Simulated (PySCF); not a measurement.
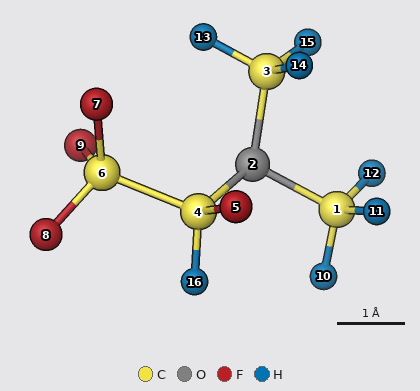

**Figure 1.** The input geometry (ball-and-stick view, seen at a tilt; atoms are numbered from 1 in the order of the input).

## Excited-state calculation, with input and output: C₄H₇F₄O (charge +1)

- system: C₄H₇F₄O, charge +1
- method: TDA HCTH407/def2-SVPD, vertical, gas phase, core orbitals frozen in the response (PySCF 2.14.0)

The geometry comes from this level: GFN2-xTB. It belongs to a series of runs on one base structure; here: HCTH407/def2-SVPD; 3 states, TDA; aux def2-universal-jkfit.

**Input**
```
{"job": {"kind": "uv", "xc": "HCTH407", "basis": "def2-SVPD", "nstates": 3, "ntriplets": 2, "tda": true, "scf": {"aux": "def2-universal-jkfit"}}, "charge": 1, "multiplicity": 1}
C     -1.625804    -0.365515    -0.906661
O     -0.515388    -0.316212     0.040560
C     -0.765510     0.675385     1.088213
C      0.741162    -0.134704    -0.630531
F      0.778574     1.097135    -1.156404
C      1.942404    -0.342821     0.359323
F      2.221938     0.765586     1.024392
F      3.005256    -0.734410    -0.311210
F      1.607861    -1.287668     1.237671
H     -1.446360    -1.175475    -1.613380
H     -1.737405     0.582599    -1.436106
H     -2.529034    -0.588068    -0.339756
H     -0.002486     0.585870     1.860572
H     -0.773266     1.688557     0.681226
H     -1.731712     0.437343     1.530848
H      0.822171    -0.878658    -1.440167
```

The first line tells a small driver script what to run in PySCF; the rest is the geometry in Å.

Machine: 1 CPU thread, shared host.

Run as:
```bash
OMP_NUM_THREADS=1 python <driver script> task.json out
```

**Output**
```
final grid: 140064 points
cycle   1  E = -630.1412644392  dE =  1.504e+00  |g| = 1.048e+00  |ddm| = 5.767e+00
cycle   2  E = -629.5484745204  dE =  5.928e-01  |g| = 2.196e+00  |ddm| = 3.132e+00
cycle   3  E = -630.3274693751  dE = -7.790e-01  |g| = 1.439e-01  |ddm| = 2.070e+00
cycle   4  E = -630.3288840853  dE = -1.415e-03  |g| = 1.175e-01  |ddm| = 3.490e-01
cycle   5  E = -630.3312312875  dE = -2.347e-03  |g| = 2.049e-02  |ddm| = 1.241e-01
cycle   6  E = -630.3313086617  dE = -7.737e-05  |g| = 5.865e-03  |ddm| = 3.109e-02
cycle   7  E = -630.3313146262  dE = -5.964e-06  |g| = 1.339e-03  |ddm| = 6.503e-03
cycle   8  E = -630.3313149215  dE = -2.953e-07  |g| = 3.127e-04  |ddm| = 2.153e-03
cycle   9  E = -630.3313149420  dE = -2.049e-08  |g| = 1.098e-04  |ddm| = 5.619e-04
cycle  10  E = -630.3313149445  dE = -2.490e-09  |g| = 3.141e-05  |ddm| = 1.750e-04
cycle  11  E = -630.3313149446  dE = -1.446e-10  |g| = 1.543e-05  |ddm| = 4.278e-05
converged SCF energy = -630.3313149446

Static polarisability (au): isotropic 54.824, principal 49.035 54.695 60.741

Singlet excitations
state   eV       nm        f      main configurations
  1   8.1935    151.3   0.00289   H->L 0.99
  2   8.6914    142.7   0.00148   H-1->L 0.94
  3   8.9598    138.4   0.00113   H-2->L 0.92

Triplet excitations (Tamm-Dancoff, eV): 7.9455 8.4366
```

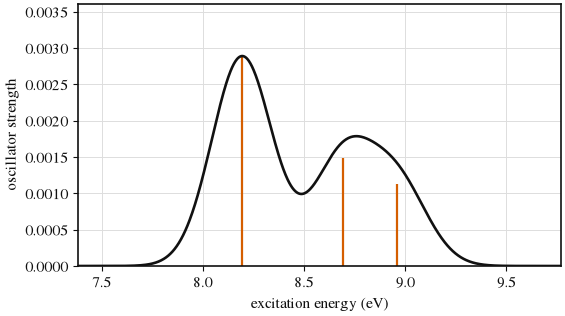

**Figure 2.** Computed excitations as sticks (degenerate states added up, dark ones marked on the axis), with a Gaussian envelope of 0.35 eV full width at half maximum, scaled to the tallest. Of the 3 states the lowest lies at 8.19 eV (f = 0.003); the strongest line is at 8.19 eV, or 151 nm (f = 0.003).

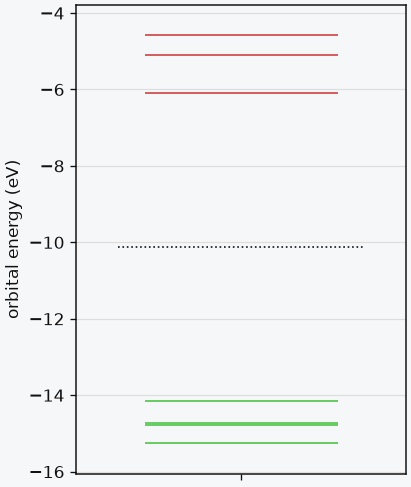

**Figure 3.** Orbital energies near the frontier; the dotted line parts filled from empty levels, and levels within 0.02 eV of each other stand side by side. Highest filled −14.16 eV, lowest empty −6.08 eV, 8.08 eV apart.

**Key numbers**

| quantity | value |
| --- | --- |
| outcome | converged |
| total energy | −630.331315 hartree |
| HOMO | −14.16 eV |
| LUMO | −6.08 eV |
| mean polarisability | 54.82 a.u. |
| lowest singlet excitation | 8.19 eV |
| wall time | 54 s |
| peak memory | 0.76 GiB |

**Remarks**

Settings chosen away from the usual ones: HCTH407/def2-SVPD; 3 states, TDA; aux def2-universal-jkfit.

Hardware used: one thread of Arm Neoverse V1. The machine was shared with other jobs.
